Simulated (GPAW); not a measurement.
# Polarising 2H-CrSeTe monolayer with a field along the normal

The dipole of the cell at several fields, atoms fixed. What does the strongest field give, and what length does the slope stand for?

How it was computed: GPAW 26.7.0, plane waves (400 eV), PAW setups, PBE, 9×9 mesh, a dipole layer in the vacuum; geometry relaxed without an applied field with GPAW. The cell's area is 9.69 Å², and e/ε0 = 180.95 V Å.

Results, with one row withheld:

| field (V/Å) | dipole (e Å) |
| --- | --- |
| −0.2 | −0.1047 |
| −0.1 | −0.0734 |
| −0.05 | −0.0578 |
| 0.05 | −0.0266 |
| 0.1 | −0.0110 |
| 0.2 | 0.0203 |
| 0.3 | ? |

Q: What is the dipole at 0.3 V/Å?

**Working.** A line through the 6 points has the slope α = 0.312 e Å per V/Å and the intercept p₀ = −0.0422 e Å (r.m.s. residual 2.8e−05). At 0.3 V/Å it gives p = −0.0422 + 0.312 × 0.3 = 0.0515 e Å; the run gives 0.0516 e Å, so the response stays linear to 0.1 % of the induced part. Dividing by ε0 and the area: α/(ε0 A) = 0.312 × 180.95 / 9.69 = 5.83 Å, against 3.28 Å between the outer nuclei.

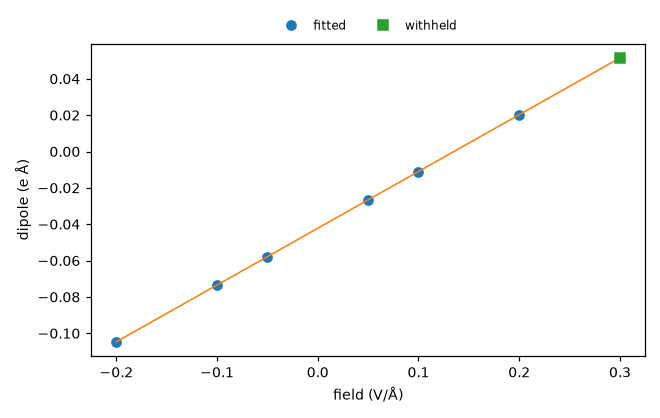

The line and the withheld run.

**Limits.** This is the electronic response alone; ions that move would add to it in polar layers. No run was spin-polarised, so magnetic states weren't tested. Spin-orbit coupling is left out, which matters for the heavier atoms here. Layers with unlike faces were relaxed with their cell in a fully periodic cell without the dipole layer, so their atoms felt a small spurious field.

Wall times in the study that this comes from, which may hold more runs than are used here (GPAW, PBE, CrTeSe, 3 atoms, k-mesh 9×9), all on 1 thread of Arm Neoverse V2, shared host:

| run | cutoff | runs | wall time |
| --- | --- | --- | --- |
| relaxation | 600 eV | 1 | 2.3 min |
| whole script | 400 eV | 8 | 13 to 43 s each |
